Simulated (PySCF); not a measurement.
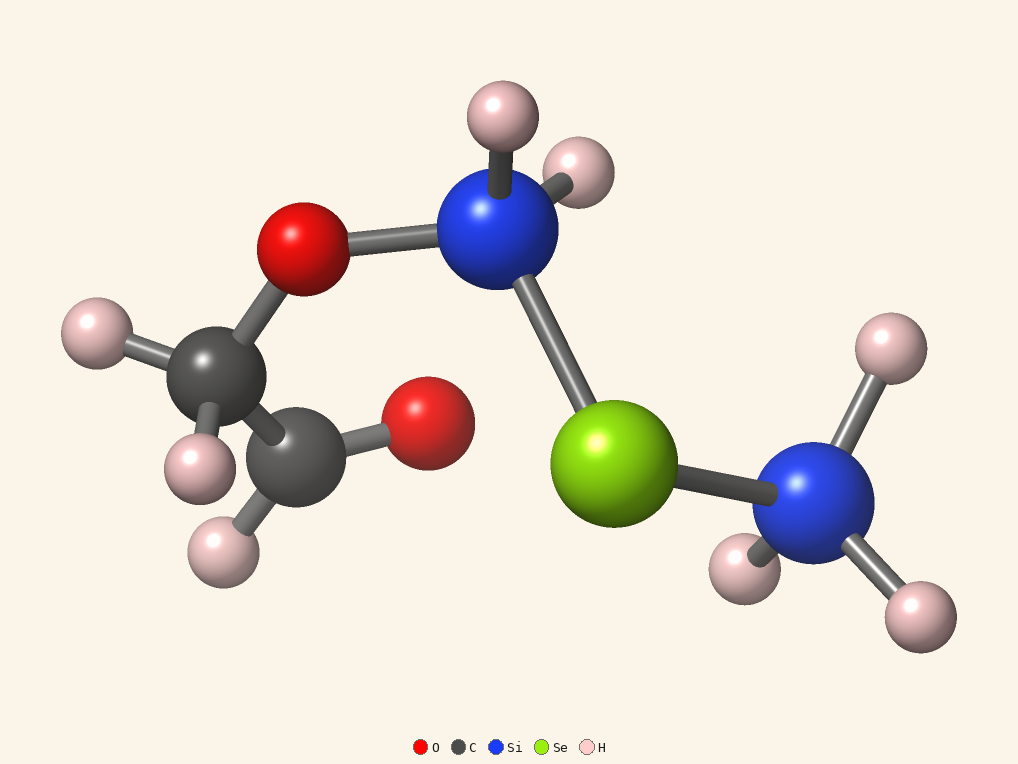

Computed geometry: GFN2-xTB optimisation. No frequency run is at hand to confirm it as a minimum. Method: ωB97X-D/def2-SVPD, gas phase (PySCF 2.14.0). Excitations: vertical, linear response.

Predict the main results.

The species is C2H8O2SeSi2 (`O=CCO[SiH2][Se][SiH3]`).
- dipole moment: 2.85 D
- HOMO energy (Kohn–Sham orbital): −8.49 eV
- LUMO energy (Kohn–Sham orbital): 0.56 eV
- HOMO–LUMO gap: 9.05 eV
- mean static polarisability: 109.9 bohr³
- lowest vertical singlet excitation: 4.48 eV
- its oscillator strength: 0.000
- brightest of the 8 lowest singlets: 6.78 eV
- its oscillator strength: 0.03

The geometry is semi-empirical. Around Se, Si such bond lengths and angles can be off by a tenth of an ångström or more and by several degrees, and values that hang on the shape move with them.

Timing: the TDDFT wB97X-D/def2-SVPD run behind this (15 atoms in its input) needed 2.1 min on one thread of Arm Neoverse N1, with a peak memory of 1 GiB. The host was shared with other jobs, which can slow a run.
